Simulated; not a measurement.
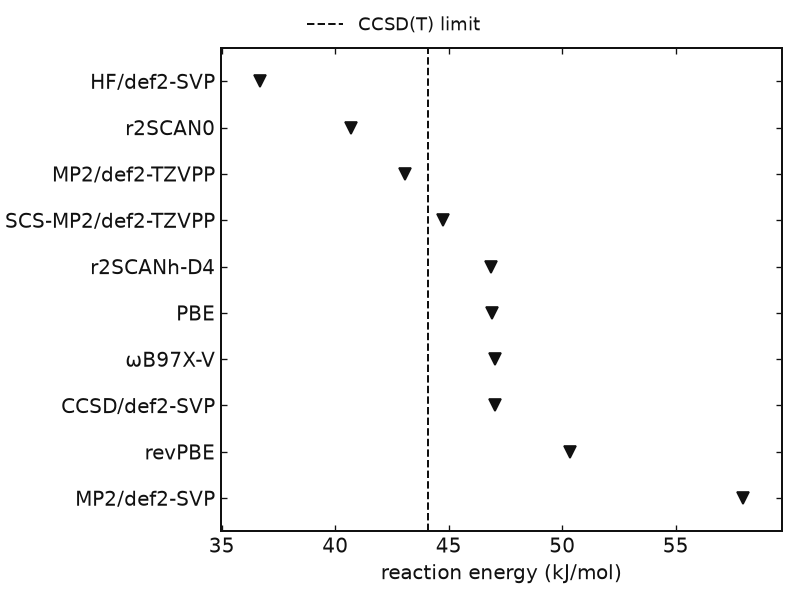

Electronic reaction energy of C₂H₅F₂In (C[CH2][In]([F])[F]) + H₂ ([H][H]) → C₂H₆FIn (C[CH2][InH][F]) + HF (F) (SMILES in brackets) at several levels (functionals in def2-TZVPP unless a basis is named), isolated molecules at PBE0-D4 triple-zeta geometries, minima by their frequencies, no zero-point or thermal terms. The line is frozen-core CCSD(T) at the basis limit (MP2 extrapolated from triple and quadruple zeta, plus CCSD(T) less MP2 in a smaller set). No dispersion term is added to r2SCAN0, PBE and revPBE. The distance of HF/def2-SVP, MP2/def2-TZVPP, SCS-MP2/def2-TZVPP, CCSD/def2-SVP and MP2/def2-SVP to the limit includes basis error. Core potentials past Kr. The limit lies 5.4 kJ/mol from CCSD(T)/def2-TZVPP, so the line itself is uncertain by a part of that.

Q: Which level comes closest to the line (CCSD(T) limit), and which misses most?

A: Closest SCS-MP2/def2-TZVPP (44.7 kJ/mol), against 44.1 kJ/mol; farthest MP2/def2-SVP (58.0 kJ/mol).

Q: Give the values.

A:
| level | kJ/mol | less CCSD(T) limit |
| --- | --- | --- |
| HF/def2-SVP | 36.7 | −7.4 |
| r2SCAN0 | 40.7 | −3.4 |
| MP2/def2-TZVPP | 43.1 | −1.0 |
| SCS-MP2/def2-TZVPP | 44.7 | 0.7 |
| r2SCANh-D4 | 46.9 | 2.8 |
| PBE | 46.9 | 2.8 |
| ωB97X-V | 47.0 | 3.0 |
| CCSD/def2-SVP | 47.0 | 3.0 |
| revPBE | 50.3 | 6.3 |
| MP2/def2-SVP | 58.0 | 13.9 |
| CCSD(T) limit | 44.1 | 0.0 |

Known limits of this run: outer-core shells are correlated without core-valence functions, which makes the correlated values less sure; spin-orbit coupling is left out, and with In it can shift these values; one conformer of each flexible molecule.
